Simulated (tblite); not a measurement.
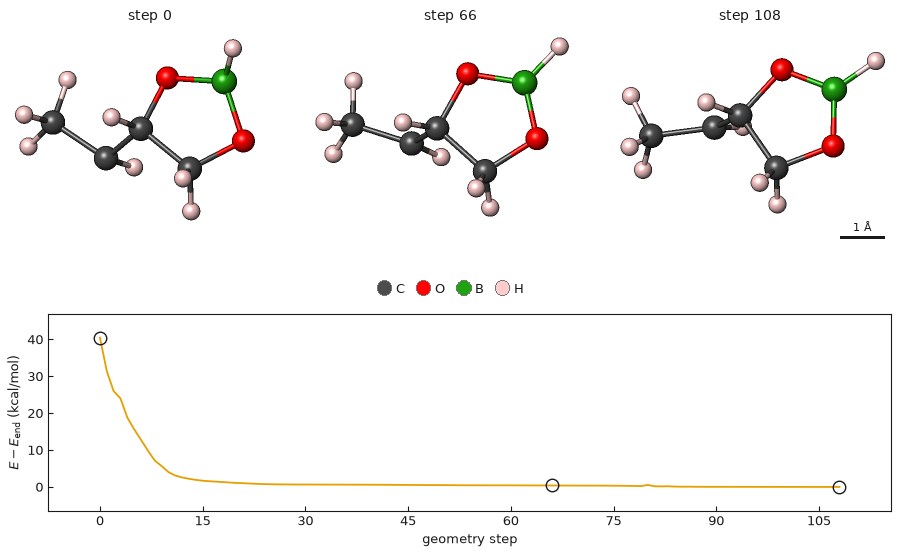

Frames of a relaxation of C$_{4}$H$_{8}$BO$_{2}$ (multiplicity 2), marked on the history of the run. Style: ball-and-stick. Shown at a tilt.

The calculation used GFN2-xTB geometry optimisation, gas phase in tblite. 

**What happens along the run?**

The atom that moves furthest after the best rigid fit is an H atom (1.22 Å). By element the largest moves are H 1.22 Å, C 0.76 Å, O 0.57 Å, B 0.36 Å. Among the contacts that change: B–O 1.456 → 1.353 Å, C–C 1.534 → 1.476 Å, C–H 1.121 → 1.077 Å, C–C 1.514 → 1.474 Å. Bond angles that change, for instance: C–C–H 109.4° → 119.6°, C–C–C 112.7° → 122.8°, C–O–B 101.1° → 109.6°. Over 108 geometry steps the energy falls by 40.5 kcal/mol. From step 0 to 66: an H atom moves most (1.00 Å), energy −40.1 kcal/mol. From step 66 to 108: an H atom moves most (0.76 Å), energy −0.40 kcal/mol.

Timing: the GFN2-xTB geometry optimisation behind this (15 atoms in its input) took 1.2 s (wall time) on one thread of Intel Xeon at 2.5 GHz, with a peak memory of 0.18 GiB. The host was shared with other jobs.
